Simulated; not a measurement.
# ReSb: single-point calculation

System: ReSb (F-43m, 2 atoms in the cell).
Method: DFT, PBE, all-electron LAPW.

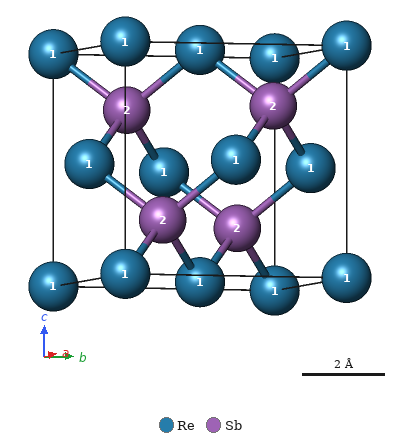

Figure 1. The input geometry (ball-and-stick view of the cell 4 times as large as that of the calculation, set on its symmetry axes, seen at an oblique angle; atoms are numbered from 1 in the order of the input). An atom can appear more than once, as a periodic image. Near neighbours in the periodic cell (some may lie outside the picture): Re has 4 Sb at 2.46 Å; Sb has 4 Re at 2.46 Å.

## The input
```yaml
crystal:
  lattice:
    - [0.0, 2.8431284559, 2.8431284559]
    - [2.8431284559, 0.0, 2.8431284559]
    - [2.8431284559, 2.8431284559, 0.0]
  atoms:
    - { symbol: Re, position: [0.0, 0.0, 0.0], spin: 2.0 }
    - { symbol: Sb, position: [0.25, 0.25, 0.25] }
kpoints:
  mp_grid: { grid: [12, 12, 12] }
scf:
  occupations: { method: fermi_dirac, width: 0.08 }
  max_iter: 80
hamiltonian:
  xc: pbe
  pseudopotentials: { kind: all_electron, lapw: { basis_error: 0.001 } }
output:
  forces: true
  stress: true
  eigenvalues: true
  populations: true
```

Machine: 1 thread of Arm Neoverse V1, 24 GiB of memory available, shared host.

Launch command:
```bash
dft run input.yaml --threads 1 --pin off --max-ram 2048MiB --backend cpu --events-out ev --progress --plain --runs-dir out
```

## Log
```
Error: inconsistent input (magnetization.spin_polarized): false but per-atom `spin:`, `per_species`, `initial_magnetization`, `magnetic_field`, or `spin_locking` is set
```

## Outcome

```json
{"quantity": "outcome", "value": "refused by the program"}
{"quantity": "space group (tolerance 0.01 Å)", "value": "F-43m (216)"}
```

## Diagnosis

A setting was made wrong on purpose: a moment without spin polarisation (`magnetization` and `crystal.atoms[0].spin`). The program refused the input: “inconsistent input (magnetization.spin_polarized): false but per-atom `spin:`, `per_species`, `initial_magnetization`, `magnetic_field`, or `spin_locking` is set”

Time and hardware: the run behind this (2 atoms in its input) lasted 0.03 s of wall time on one thread of Arm Neoverse V1. The machine was shared, so the time is rough. The program was a development build.
